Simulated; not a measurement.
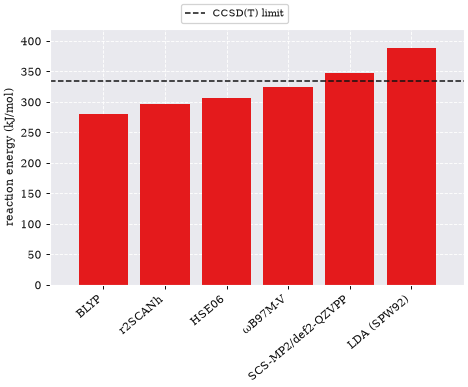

Electronic reaction energy of CH₈AsNSi (C[AsH]N[SiH3]) → CH₄As (C[AsH]) [doublet] + SiNH₄ ([NH][SiH3]) [doublet] (SMILES in brackets) at several levels (functionals in def2-TZVPP unless a basis is named), isolated molecules at PBE0-D4 triple-zeta geometries, minima by their frequencies, no zero-point or thermal terms. The line is frozen-core CCSD(T) at the basis limit (MP2 extrapolated from triple and quadruple zeta, plus CCSD(T) less MP2 in a smaller set). No dispersion term is added to BLYP, r2SCANh and HSE06. The distance of SCS-MP2/def2-QZVPP to the limit includes basis error. The limit lies 11.1 kJ/mol from CCSD(T)/def2-TZVPP, so the line itself is uncertain by a part of that.

### What do zero-point energy and temperature add?

Zero-point change −19.2 kJ/mol; at 298.15 K and 1 bar the CCSD(T) limit plus thermal terms gives an enthalpy of reaction of 319.8 and a free energy of 263.8 kJ/mol (harmonic PBE0-D4 modes, ideal gas).

### Which level comes closest to the line (CCSD(T) limit), and which misses most?

Closest ωB97M-V (324.5 kJ/mol), against 335.1 kJ/mol; farthest BLYP (280.1 kJ/mol).

Note: no scalar relativity up to krypton; outer-core shells are correlated without core-valence functions, which makes the correlated values less sure; one conformer of each flexible molecule.
